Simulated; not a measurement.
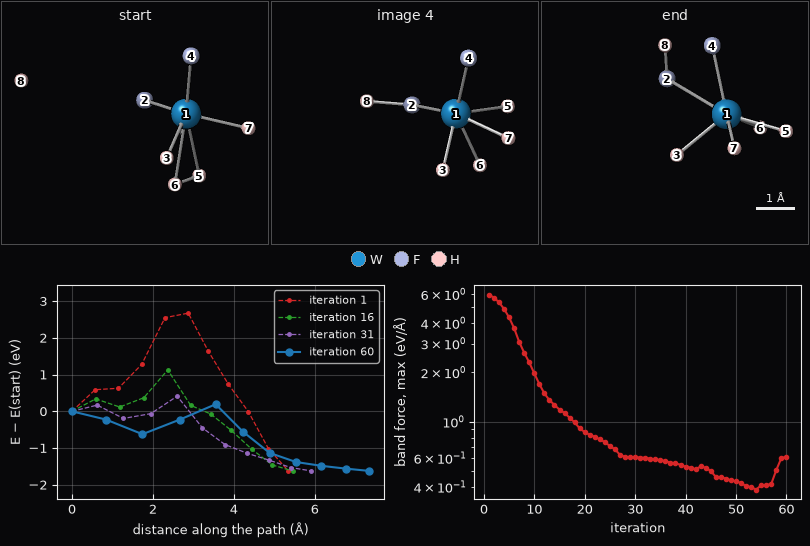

A search for the minimum-energy path of WH5F2 (multiplicity 2), made up at the start of WH4F2 and H by the nudged elastic band. Images are numbered from 0 (start) to 10 (end). The plot follows the band through its iterations. A ball-and-stick model, seen at a tilt.

These are results of UKS PBE/def2-mTZVP, not measurements. Set-up: 9 movable images; climbing image; force threshold 0.05 eV/Å; iteration limit 60; optimiser FIRE; largest step 0.02 Å; starting path through a guess of the saddle point.

### Did the band converge, and can the barrier be trusted?

The result isn't final. The band hadn't converged when the run stopped after 60 iterations. The largest component of the band force went from 6 to 0.61 eV/Å. The barrier read from it is provisional: over the last two iterations the highest image moved from 0.22 eV to 0.19 eV. The step length is far from the usual. The first iteration put the highest image at 2.67 eV. Relative to the start the highest point is image 4 at +0.19 eV and the end lies at −1.62 eV, but the profile dips to −0.62 eV at image 2 on the way, so there may be an intermediate minimum, or an end is no minimum.

Limits of the set-up: the start holds two separate molecules, 3.4 Å apart at their closest, whose relative position is a soft coordinate and is computed without a dispersion correction.

Cost: 12 min on 4 threads of Arm Neoverse V1 (shared host), peak memory 0.22 GiB.
